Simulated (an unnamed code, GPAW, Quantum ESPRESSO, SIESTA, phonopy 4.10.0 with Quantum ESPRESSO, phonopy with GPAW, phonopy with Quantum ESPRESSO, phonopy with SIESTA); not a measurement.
CsNa, space group Pm-3m: vibrational modes at Γ.

Computed with phonopy 4.10.0 with Quantum ESPRESSO 7.5: DFT LDA, plane waves, GBRV ultrasoft pseudopotentials. Run with X LDA, P GBRV ultrasoft, cutoff 45 Ry, smearing width 0.00735 Ry, 10×10×10 k-mesh, own relaxed cell on, 1×1×1 supercell, displacement 0.02 Å, n displaced cells 2.

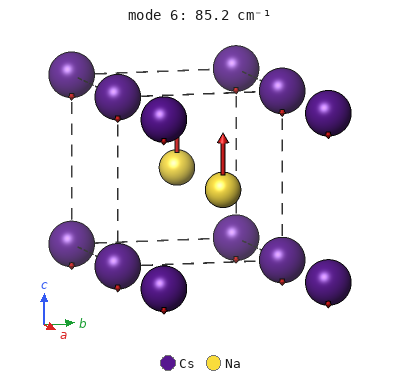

Displacement patterns of mode 6 at Γ; arrows are exaggerated. 2×1×1 cells are drawn. Some periodic images of atoms are drawn too.

Q: Read off the main features.

The highest mode in this list at Γ, 85.2 cm⁻¹, is mostly motion of Na (85 % of the kinetic energy). 2 atoms give 6 modes, of which three are translations at zero and 3 are optical. In the optical mode the centre of mass rests, so Na takes the share M(Cs)/(M(Na) + M(Cs)) = 85 % of the kinetic energy.

The run (Quantum ESPRESSO, forces on displaced supercells, LDA, CsNa, 2 atoms, k-mesh 10×10×10, supercell 1×1×1) took 54 s on 4 threads of Arm Neoverse V2, shared host.

[Hosts, paths, dates, database ids (printed as entryN), source tags and the programs' standing remarks are cut or masked in the printed files.]
